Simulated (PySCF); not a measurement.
# C3H10Si2: core binding energies at several levels of theory, part 2 of 3

PySCF 2.14.0. Atoms count from 0. Earlier steps stand in the parts before.

## Step 6: X-ray photoelectron lines: PBE, X2C

Job settings and geometry (Å):

```
{"job": {"kind": "xps", "xc": "PBE"}, "charge": 0, "multiplicity": 1}
C      0.334018    -1.147565    -0.345552
C     -1.042360    -0.756485     0.213109
Si    -1.295845     1.122365    -0.012456
Si     1.008579     1.562157     0.004080
C      1.459462    -0.278590     0.235608
H      0.323654    -1.043597    -1.446071
H      0.536100    -2.214349    -0.148840
H     -1.081936    -0.975801     1.294796
H     -1.850080    -1.340344    -0.255455
H     -1.949642     1.434642    -1.322522
H     -2.109686     1.737627     1.080779
H      1.523646     2.429161     1.108497
H      1.524602     2.098183    -1.294872
H      1.552510    -0.466732     1.320076
H      2.434945    -0.526851    -0.211483
```

Level: delta-SCF UKS PBE, pcX-2 on the ionised atom, pcseg-1 elsewhere, spin-free X2C.

What it wrote:

```text
ground state, core basis on atom 0 (C), 159 functions
  cycle   1  E = -699.89146317  |g| = 5.16e-01
  cycle   2  E = -699.71151138  |g| = 9.41e-01
  cycle   3  E = -699.96587100  |g| = 7.17e-02
  cycle   4  E = -699.96766573  |g| = 1.88e-02
  cycle   5  E = -699.96776106  |g| = 8.37e-03
  cycle   6  E = -699.96778350  |g| = 1.39e-03
  cycle   7  E = -699.96778475  |g| = 4.91e-04
  E(ground) = -699.96764788 Eh
hole in C 1s of atom 0
  cycle   1  E = -688.75023273  |g| = 1.53e+00
  cycle   2  E = -687.50553734  |g| = 2.19e+00
  cycle   3  E = -689.25588110  |g| = 3.59e-01
  cycle   4  E = -689.30602645  |g| = 1.35e-01
  cycle   5  E = -689.31433577  |g| = 6.33e-02
  cycle   6  E = -689.31636461  |g| = 6.42e-03
  cycle   7  E = -689.31638863  |g| = 2.11e-03
  cycle   8  E = -689.31639236  |g| = 6.46e-04
  cycle   9  E = -689.31639365  |g| = 1.73e-04
  E(ion) = -689.31613743 Eh   <S^2> = 0.7613   hole on atom = 1.000   binding energy = 289.842 eV
ground state, core basis on atom 1 (C), 159 functions
  cycle   1  E = -699.96757885  |g| = 7.26e-02
  cycle   2  E = -699.96746973  |g| = 2.62e-02
  cycle   3  E = -699.96733374  |g| = 3.49e-02
  cycle   4  E = -699.96764048  |g| = 1.92e-03
  cycle   5  E = -699.96763936  |g| = 4.81e-04
  E(ground) = -699.96759421 Eh
hole in C 1s of atom 1
  cycle   1  E = -688.76347235  |g| = 1.53e+00
  cycle   2  E = -687.57490582  |g| = 2.15e+00
  cycle   3  E = -689.28026727  |g| = 3.53e-01
  cycle   4  E = -689.33056810  |g| = 1.23e-01
  cycle   5  E = -689.33763728  |g| = 4.89e-02
  cycle   6  E = -689.33880782  |g| = 7.08e-03
  cycle   7  E = -689.33883472  |g| = 2.48e-03
  cycle   8  E = -689.33883739  |g| = 8.85e-04
  cycle   9  E = -689.33883767  |g| = 3.41e-04
  E(ion) = -689.33879766 Eh   <S^2> = 0.7613   hole on atom = 1.000   binding energy = 289.224 eV
ground state, core basis on atom 2 (Si), 170 functions
  cycle   1  E = -700.03248392  |g| = 2.66e-01
  cycle   2  E = -700.03247449  |g| = 3.98e-02
  cycle   3  E = -700.03232997  |g| = 3.91e-02
  cycle   4  E = -700.03262734  |g| = 1.08e-02
  cycle   5  E = -700.03265983  |g| = 1.85e-03
  cycle   6  E = -700.03265902  |g| = 2.06e-04
  E(ground) = -700.03248279 Eh
hole in Si 1s of atom 2
  cycle   1  E = -631.22270313  |g| = 4.42e+00
  cycle   2  E = -630.89858277  |g| = 2.43e+00
  cycle   3  E = -631.63142244  |g| = 9.81e-01
  cycle   4  E = -632.21928010  |g| = 3.98e-01
  cycle   5  E = -632.31345922  |g| = 1.45e-01
  cycle   6  E = -632.32321491  |g| = 5.15e-02
  cycle   7  E = -632.32465277  |g| = 8.06e-03
  cycle   8  E = -632.32468747  |g| = 3.00e-03
  cycle   9  E = -632.32469252  |g| = 8.15e-04
  cycle  10  E = -632.32469327  |g| = 2.58e-04
  E(ion) = -632.32458505 Eh   <S^2> = 0.7515   hole on atom = 1.000   binding energy = 1842.426 eV
hole in Si 2p of atom 2
  cycle   1  E = -695.80903717  |g| = 1.24e+00
  cycle   2  E = -695.38953091  |g| = 1.35e+00
  cycle   3  E = -696.07992444  |g| = 3.10e-01
  cycle   4  E = -696.14173478  |g| = 1.34e-01
  cycle   5  E = -696.14933228  |g| = 7.41e-02
  cycle   6  E = -696.15249962  |g| = 5.39e-03
  cycle   7  E = -696.15251279  |g| = 2.64e-03
  cycle   8  E = -696.15251616  |g| = 9.43e-04
  cycle   9  E = -696.15251639  |g| = 1.83e-04
  E(ion) = -696.15240940 Eh   <S^2> = 0.7517   hole on atom = 1.002   binding energy = 105.582 eV
  2p3/2 = 105.385 eV   2p1/2 = 106.008 eV
```

Run time: 20 s. Hardware: 1 thread of Arm Neoverse V2, shared host; peak memory 0.62 GiB.

Binding energies by hole, beside the orbital energy of the ground state; the difference holds orbital relaxation and, for a density functional, its self-interaction error:

| hole | stands for | environment | ΔSCF (eV; 2p as the shell's mean) | −ε (eV) | ⟨S²⟩ |
| --- | --- | --- | --- | --- | --- |
| C1s on C0 | C0 | sp3 CH2 in a ring | 289.84 | 269.4 | 0.761 |
| C1s on C1 | C1, C4 | sp3 CH2 bonded to Si | 289.22 | 269.0 | 0.761 |
| Si1s on Si2 | Si2, Si3 | silicon bonded to C, Si, 2 H, in a 5-membered ring | 1842.43 | 1783.1 | 0.752 |
| Si2p on Si2 | Si2, Si3 | silicon bonded to C, Si, 2 H, in a 5-membered ring | 105.59 | 93.7 | 0.752 |

Each hole run stands for the others of its class of like atoms.

With the spin-orbit splitting: Si2 2p3/2 105.38, 2p1/2 106.01 eV. The table gives each 2p level as the mean over the whole 2p shell (two parts 2p3/2, one part 2p1/2), which differs a little from the single hole in the log.

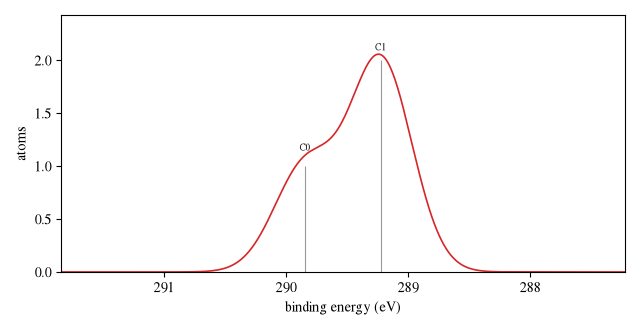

The C1s photoelectron lines, weighted by the number of atoms. Lines are broadened to a width of 0.60 eV (Gaussian).

## Step 7: X-ray photoelectron lines: HF, X2C

Settings changed since step 6:

```diff
@@ -1,2 +1,2 @@
-{"job": {"kind": "xps", "xc": "PBE"}, "charge": 0, "multiplicity": 1}
+{"job": {"kind": "xps", "xc": "HF"}, "charge": 0, "multiplicity": 1}
 C      0.334018    -1.147565    -0.345552
```

Level: delta-SCF UKS HF, pcX-2 on the ionised atom, pcseg-1 elsewhere, spin-free X2C.

What it wrote:

```text
ground state, core basis on atom 0 (C), 159 functions
  cycle   1  E = -698.31862644  |g| = 3.50e-01
  cycle   2  E = -698.37285377  |g| = 1.07e-01
  cycle   3  E = -698.37764584  |g| = 4.55e-02
  cycle   4  E = -698.37833808  |g| = 6.30e-03
  cycle   5  E = -698.37836208  |g| = 1.59e-03
  cycle   6  E = -698.37836432  |g| = 4.54e-04
  E(ground) = -698.37836432 Eh
hole in C 1s of atom 0
  cycle   1  E = -687.14009701  |g| = 1.50e+00
  cycle   2  E = -687.47329930  |g| = 8.19e-01
  cycle   3  E = -687.69894688  |g| = 1.15e-01
  cycle   4  E = -687.70475559  |g| = 2.24e-02
  cycle   5  E = -687.70543740  |g| = 1.38e-02
  cycle   6  E = -687.70590293  |g| = 6.05e-03
  cycle   7  E = -687.70600238  |g| = 1.79e-03
  cycle   8  E = -687.70600881  |g| = 5.65e-04
  cycle   9  E = -687.70600926  |g| = 2.52e-04
  E(ion) = -687.70600926 Eh   <S^2> = 0.7906   hole on atom = 1.000   binding energy = 290.410 eV
ground state, core basis on atom 1 (C), 159 functions
  cycle   1  E = -698.37808536  |g| = 2.66e-02
  cycle   2  E = -698.37816204  |g| = 4.90e-03
  cycle   3  E = -698.37816767  |g| = 2.12e-03
  cycle   4  E = -698.37816890  |g| = 3.05e-04
  E(ground) = -698.37816890 Eh
hole in C 1s of atom 1
  cycle   1  E = -687.15885391  |g| = 1.50e+00
  cycle   2  E = -687.49589975  |g| = 8.24e-01
  cycle   3  E = -687.72567555  |g| = 1.10e-01
  cycle   4  E = -687.73100940  |g| = 2.13e-02
  cycle   5  E = -687.73163582  |g| = 1.30e-02
  cycle   6  E = -687.73200750  |g| = 6.36e-03
  cycle   7  E = -687.73210389  |g| = 2.16e-03
  cycle   8  E = -687.73211354  |g| = 6.23e-04
  cycle   9  E = -687.73211413  |g| = 2.50e-04
  E(ion) = -687.73211413 Eh   <S^2> = 0.7879   hole on atom = 1.000   binding energy = 289.694 eV
ground state, core basis on atom 2 (Si), 170 functions
  cycle   1  E = -698.44290308  |g| = 7.22e-02
  cycle   2  E = -698.44307960  |g| = 7.82e-03
  cycle   3  E = -698.44309165  |g| = 3.17e-03
  cycle   4  E = -698.44309459  |g| = 7.22e-04
  cycle   5  E = -698.44309486  |g| = 1.71e-04
  E(ground) = -698.44309486 Eh
hole in Si 1s of atom 2
  cycle   1  E = -629.51785287  |g| = 4.32e+00
  cycle   2  E = -630.46883747  |g| = 1.03e+00
  cycle   3  E = -630.58204015  |g| = 9.18e-02
  cycle   4  E = -630.58484443  |g| = 1.82e-02
  cycle   5  E = -630.58504767  |g| = 5.11e-03
  cycle   6  E = -630.58508888  |g| = 2.59e-03
  cycle   7  E = -630.58510257  |g| = 1.61e-03
  cycle   8  E = -630.58511055  |g| = 7.71e-04
  cycle   9  E = -630.58511274  |g| = 2.55e-04
  E(ion) = -630.58511274 Eh   <S^2> = 0.7554   hole on atom = 1.000   binding energy = 1846.510 eV
hole in Si 2p of atom 2
  cycle   1  E = -694.22860198  |g| = 1.21e+00
  cycle   2  E = -694.52377921  |g| = 4.17e-01
  cycle   3  E = -694.56124380  |g| = 3.12e-02
  cycle   4  E = -694.56193075  |g| = 1.17e-02
  cycle   5  E = -694.56209523  |g| = 5.94e-03
  cycle   6  E = -694.56217867  |g| = 3.09e-03
  cycle   7  E = -694.56220664  |g| = 1.55e-03
  cycle   8  E = -694.56221434  |g| = 5.70e-04
  cycle   9  E = -694.56221517  |g| = 1.93e-04
  E(ion) = -694.56221517 Eh   <S^2> = 0.7628   hole on atom = 1.002   binding energy = 105.604 eV
  2p3/2 = 105.413 eV   2p1/2 = 106.007 eV
```

Wall time 22 s (1 thread of Arm Neoverse V2, shared host); peak memory 0.61 GiB.

Binding energies by hole, beside the orbital energy of the ground state; the difference holds orbital relaxation and, for a density functional, its self-interaction error:

| hole | stands for | environment | ΔSCF (eV; 2p as the shell's mean) | −ε (eV) | ⟨S²⟩ |
| --- | --- | --- | --- | --- | --- |
| C1s on C0 | C0 | sp3 CH2 in a ring | 290.41 | 305.8 | 0.791 |
| C1s on C1 | C1, C4 | sp3 CH2 bonded to Si | 289.69 | 305.3 | 0.788 |
| Si1s on Si2 | Si2, Si3 | silicon bonded to C, Si, 2 H, in a 5-membered ring | 1846.51 | 1875.5 | 0.755 |
| Si2p on Si2 | Si2, Si3 | silicon bonded to C, Si, 2 H, in a 5-membered ring | 105.61 | 114.7 | 0.763 |

Each hole run stands for the others of its class of like atoms.

With the spin-orbit splitting: Si2 2p3/2 105.41, 2p1/2 106.01 eV. The table gives each 2p level as the mean over the whole 2p shell (two parts 2p3/2, one part 2p1/2), which differs a little from the single hole in the log.

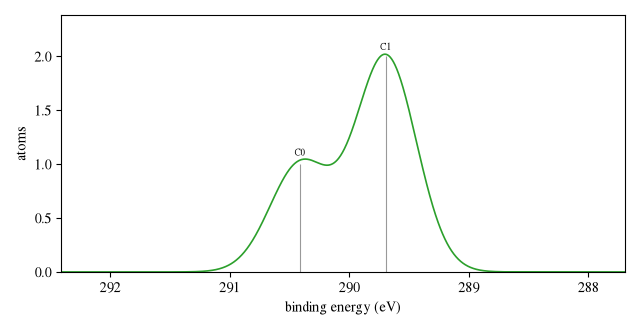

The C1s photoelectron lines, weighted by the number of atoms. Lines are broadened to a width of 0.60 eV (Gaussian).

## Step 8: Core-electron binding energies: SCAN, X2C

Settings changed since step 7:

```diff
@@ -1,2 +1,2 @@
-{"job": {"kind": "xps", "xc": "HF"}, "charge": 0, "multiplicity": 1}
+{"job": {"kind": "xps", "basis": "pcX-1"}, "charge": 0, "multiplicity": 1}
 C      0.334018    -1.147565    -0.345552
```

With the program's defaults for keys left out, this is: delta-SCF UKS SCAN, pcX-1 on the ionised atom, pcseg-1 elsewhere, spin-free X2C.

What it wrote:

```text
ground state, core basis on atom 0 (C), 138 functions
  cycle   1  E = -700.28430502  |g| = 4.89e-01
  cycle   2  E = -700.18802077  |g| = 7.43e-01
  cycle   3  E = -700.35002624  |g| = 6.18e-02
  cycle   4  E = -700.35123217  |g| = 2.11e-02
  cycle   5  E = -700.35133701  |g| = 8.68e-03
  cycle   6  E = -700.35135864  |g| = 1.27e-03
  cycle   7  E = -700.35135963  |g| = 5.24e-04
  cycle   8  E = -700.35135934  |g| = 8.84e-05
  E(ground) = -700.42053358 Eh
hole in C 1s of atom 0
  cycle   1  E = -689.10092378  |g| = 1.51e+00
  cycle   2  E = -688.30237909  |g| = 1.89e+00
  cycle   3  E = -689.61922375  |g| = 3.49e-01
  cycle   4  E = -689.66826783  |g| = 8.04e-02
  cycle   5  E = -689.67084638  |g| = 4.38e-02
  cycle   6  E = -689.67187546  |g| = 6.64e-03
  cycle   7  E = -689.67190790  |g| = 2.71e-03
  cycle   8  E = -689.67191465  |g| = 1.29e-03
  cycle   9  E = -689.67191751  |g| = 4.82e-04
  E(ion) = -689.74038288 Eh   <S^2> = 0.7692   hole on atom = 1.000   binding energy = 290.622 eV
ground state, core basis on atom 1 (C), 138 functions
  cycle   1  E = -700.35007368  |g| = 4.43e-02
  cycle   2  E = -700.34968035  |g| = 5.78e-02
  cycle   3  E = -700.35051144  |g| = 3.82e-03
  cycle   4  E = -700.35051166  |g| = 2.76e-03
  cycle   5  E = -700.35051279  |g| = 5.00e-04
  cycle   6  E = -700.35051383  |g| = 7.92e-05
  E(ground) = -700.42004385 Eh
hole in C 1s of atom 1
  cycle   1  E = -689.11524918  |g| = 1.51e+00
  cycle   2  E = -688.33787421  |g| = 1.86e+00
  cycle   3  E = -689.64221986  |g| = 3.45e-01
  cycle   4  E = -689.69108753  |g| = 7.68e-02
  cycle   5  E = -689.69366359  |g| = 3.34e-02
  cycle   6  E = -689.69424423  |g| = 6.14e-03
  cycle   7  E = -689.69426557  |g| = 2.46e-03
  cycle   8  E = -689.69427155  |g| = 1.10e-03
  cycle   9  E = -689.69427115  |g| = 5.77e-04
  cycle  10  E = -689.69427310  |g| = 2.65e-04
  E(ion) = -689.76267442 Eh   <S^2> = 0.7685   hole on atom = 1.000   binding energy = 290.002 eV
ground state, core basis on atom 2 (Si), 150 functions
  cycle   1  E = -700.44721997  |g| = 1.82e-01
  cycle   2  E = -700.44694558  |g| = 5.23e-02
  cycle   3  E = -700.44664942  |g| = 5.81e-02
  cycle   4  E = -700.44759268  |g| = 6.35e-03
  cycle   5  E = -700.44759798  |g| = 1.82e-03
  cycle   6  E = -700.44759879  |g| = 1.61e-04
  E(ground) = -700.47487920 Eh
hole in Si 1s of atom 2
  cycle   1  E = -631.53723446  |g| = 4.35e+00
  cycle   2  E = -631.64076021  |g| = 2.11e+00
  cycle   3  E = -632.23751766  |g| = 7.32e-01
  cycle   4  E = -632.56491781  |g| = 2.49e-01
  cycle   5  E = -632.60555238  |g| = 7.24e-02
  cycle   6  E = -632.60772476  |g| = 3.69e-02
  cycle   7  E = -632.60850564  |g| = 4.86e-03
  cycle   8  E = -632.60851633  |g| = 2.92e-03
  cycle   9  E = -632.60852137  |g| = 7.23e-04
  cycle  10  E = -632.60852140  |g| = 1.93e-04
  E(ion) = -632.64417985 Eh   <S^2> = 0.7525   hole on atom = 1.000   binding energy = 1845.767 eV
hole in Si 2p of atom 2
  cycle   1  E = -696.19224722  |g| = 1.23e+00
  cycle   2  E = -696.01961209  |g| = 1.11e+00
  cycle   3  E = -696.48603596  |g| = 2.36e-01
  cycle   4  E = -696.52316285  |g| = 8.57e-02
  cycle   5  E = -696.52672900  |g| = 4.27e-02
  cycle   6  E = -696.52780594  |g| = 4.40e-03
  cycle   7  E = -696.52781343  |g| = 2.48e-03
  cycle   8  E = -696.52781778  |g| = 6.39e-04
  cycle   9  E = -696.52781681  |g| = 2.45e-04
  E(ion) = -696.56658353 Eh   <S^2> = 0.7529   hole on atom = 1.002   binding energy = 106.350 eV
  2p3/2 = 106.147 eV   2p1/2 = 106.767 eV
```

Wall time 27 s (1 thread of Arm Neoverse V2, shared host); peak memory 0.5 GiB.

The holes in one table. −ε is the ground-state orbital energy:

| hole | stands for | environment | ΔSCF (eV; 2p as the shell's mean) | −ε (eV) | ⟨S²⟩ |
| --- | --- | --- | --- | --- | --- |
| C1s on C0 | C0 | sp3 CH2 in a ring | 290.62 | 273.8 | 0.769 |
| C1s on C1 | C1, C4 | sp3 CH2 bonded to Si | 290.00 | 273.4 | 0.768 |
| Si1s on Si2 | Si2, Si3 | silicon bonded to C, Si, 2 H, in a 5-membered ring | 1845.77 | 1793.0 | 0.752 |
| Si2p on Si2 | Si2, Si3 | silicon bonded to C, Si, 2 H, in a 5-membered ring | 106.35 | 95.9 | 0.753 |

Each hole run stands for the others of its class of like atoms.

With the spin-orbit splitting: Si2 2p3/2 106.15, 2p1/2 106.77 eV. The table gives each 2p level as the mean over the whole 2p shell (two parts 2p3/2, one part 2p1/2), which differs a little from the single hole in the log.

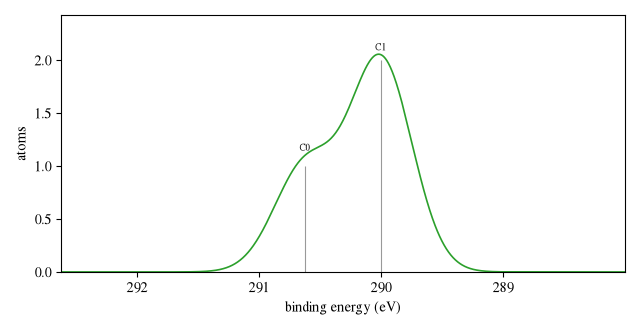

The C1s photoelectron lines, weighted by the number of atoms. Lines are broadened to a width of 0.60 eV (Gaussian).

## Step 9: Core holes by ΔSCF: SCAN, X2C

Settings changed since step 8:

```diff
@@ -1,2 +1,2 @@
-{"job": {"kind": "xps", "basis": "pcX-1"}, "charge": 0, "multiplicity": 1}
+{"job": {"kind": "xps", "basis": "def2-TZVP"}, "charge": 0, "multiplicity": 1}
 C      0.334018    -1.147565    -0.345552
```

With the program's defaults for keys left out, this is: delta-SCF UKS SCAN, def2-TZVP on the ionised atom, pcseg-1 elsewhere, spin-free X2C.

What it wrote:

```text
ground state, core basis on atom 0 (C), 145 functions
  cycle   1  E = -700.29902646  |g| = 5.02e-01
  cycle   2  E = -700.19083850  |g| = 7.77e-01
  cycle   3  E = -700.36807091  |g| = 6.72e-02
  cycle   4  E = -700.36949474  |g| = 2.25e-02
  cycle   5  E = -700.36961021  |g| = 9.07e-03
  cycle   6  E = -700.36963194  |g| = 1.46e-03
  cycle   7  E = -700.36963279  |g| = 6.08e-04
  cycle   8  E = -700.36963284  |g| = 9.39e-05
  E(ground) = -700.43930704 Eh
hole in C 1s of atom 0
  cycle   1  E = -689.11778767  |g| = 1.48e+00
  cycle   2  E = -688.32705620  |g| = 1.77e+00
  cycle   3  E = -689.60318446  |g| = 3.93e-01
  cycle   4  E = -689.67183525  |g| = 8.16e-02
  cycle   5  E = -689.67471606  |g| = 4.51e-02
  cycle   6  E = -689.67580361  |g| = 7.48e-03
  cycle   7  E = -689.67584186  |g| = 2.95e-03
  cycle   8  E = -689.67585018  |g| = 1.56e-03
  cycle   9  E = -689.67585217  |g| = 5.12e-04
  cycle  10  E = -689.67585321  |g| = 1.34e-04
  E(ion) = -689.74436636 Eh   <S^2> = 0.7687   hole on atom = 1.000   binding energy = 291.024 eV
ground state, core basis on atom 1 (C), 145 functions
  cycle   1  E = -700.36937897  |g| = 2.08e-02
  cycle   2  E = -700.36931857  |g| = 2.48e-02
  cycle   3  E = -700.36947413  |g| = 2.48e-03
  cycle   4  E = -700.36947928  |g| = 1.11e-03
  cycle   5  E = -700.36947677  |g| = 3.57e-04
  E(ground) = -700.43934404 Eh
hole in C 1s of atom 1
  cycle   1  E = -689.13222614  |g| = 1.48e+00
  cycle   2  E = -688.37357345  |g| = 1.73e+00
  cycle   3  E = -689.62414872  |g| = 3.93e-01
  cycle   4  E = -689.69458546  |g| = 7.61e-02
  cycle   5  E = -689.69730270  |g| = 3.52e-02
  cycle   6  E = -689.69794103  |g| = 6.32e-03
  cycle   7  E = -689.69796426  |g| = 2.44e-03
  cycle   8  E = -689.69797081  |g| = 1.14e-03
  cycle   9  E = -689.69797301  |g| = 4.11e-04
  E(ion) = -689.76641115 Eh   <S^2> = 0.7672   hole on atom = 1.000   binding energy = 290.425 eV
ground state, core basis on atom 2 (Si), 147 functions
  cycle   1  E = -700.39357968  |g| = 3.80e-02
  cycle   2  E = -700.39354451  |g| = 2.87e-02
  cycle   3  E = -700.39367905  |g| = 9.86e-03
  cycle   4  E = -700.39370667  |g| = 1.02e-03
  cycle   5  E = -700.39370589  |g| = 4.25e-04
  E(ground) = -700.42186922 Eh
hole in Si 1s of atom 2
  cycle   1  E = -631.46368751  |g| = 2.95e+00
  cycle   2  E = -631.44649657  |g| = 1.73e+00
  cycle   3  E = -632.09555128  |g| = 6.37e-01
  cycle   4  E = -632.39725122  |g| = 1.62e-01
  cycle   5  E = -632.41246203  |g| = 7.13e-02
  cycle   6  E = -632.41534142  |g| = 1.43e-02
  cycle   7  E = -632.41544756  |g| = 4.53e-03
  cycle   8  E = -632.41546015  |g| = 1.64e-03
  cycle   9  E = -632.41546083  |g| = 6.04e-04
  cycle  10  E = -632.41546124  |g| = 2.73e-04
  E(ion) = -632.45150831 Eh   <S^2> = 0.7523   hole on atom = 1.000   binding energy = 1849.568 eV
hole in Si 2p of atom 2
  cycle   1  E = -696.13712177  |g| = 1.19e+00
  cycle   2  E = -695.91666280  |g| = 1.07e+00
  cycle   3  E = -696.40870155  |g| = 2.75e-01
  cycle   4  E = -696.46301304  |g| = 8.13e-02
  cycle   5  E = -696.46576529  |g| = 4.83e-02
  cycle   6  E = -696.46715396  |g| = 4.45e-03
  cycle   7  E = -696.46716479  |g| = 2.15e-03
  cycle   8  E = -696.46716739  |g| = 6.27e-04
  cycle   9  E = -696.46716787  |g| = 1.93e-04
  E(ion) = -696.50736709 Eh   <S^2> = 0.7518   hole on atom = 1.003   binding energy = 106.519 eV
  2p3/2 = 106.309 eV   2p1/2 = 106.920 eV
```

It took 30 s on 1 thread of Arm Neoverse V2, shared host; peak memory 0.52 GiB.

The holes in one table. −ε is the ground-state orbital energy:

| hole | stands for | environment | ΔSCF (eV; 2p as the shell's mean) | −ε (eV) | ⟨S²⟩ |
| --- | --- | --- | --- | --- | --- |
| C1s on C0 | C0 | sp3 CH2 in a ring | 291.02 | 273.8 | 0.769 |
| C1s on C1 | C1, C4 | sp3 CH2 bonded to Si | 290.43 | 273.4 | 0.767 |
| Si1s on Si2 | Si2, Si3 | silicon bonded to C, Si, 2 H, in a 5-membered ring | 1849.57 | 1793.9 | 0.752 |
| Si2p on Si2 | Si2, Si3 | silicon bonded to C, Si, 2 H, in a 5-membered ring | 106.51 | 95.9 | 0.752 |

Each hole run stands for the others of its class of like atoms.

With the spin-orbit splitting: Si2 2p3/2 106.31, 2p1/2 106.92 eV. The table gives each 2p level as the mean over the whole 2p shell (two parts 2p3/2, one part 2p1/2), which differs a little from the single hole in the log.

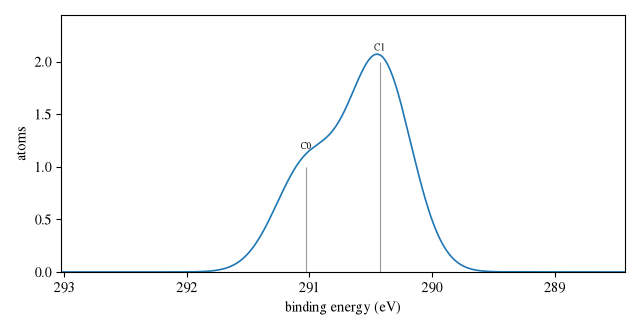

The C1s photoelectron lines, weighted by the number of atoms. Lines are broadened to a width of 0.60 eV (Gaussian).

(Continued in part 3 of 3.)
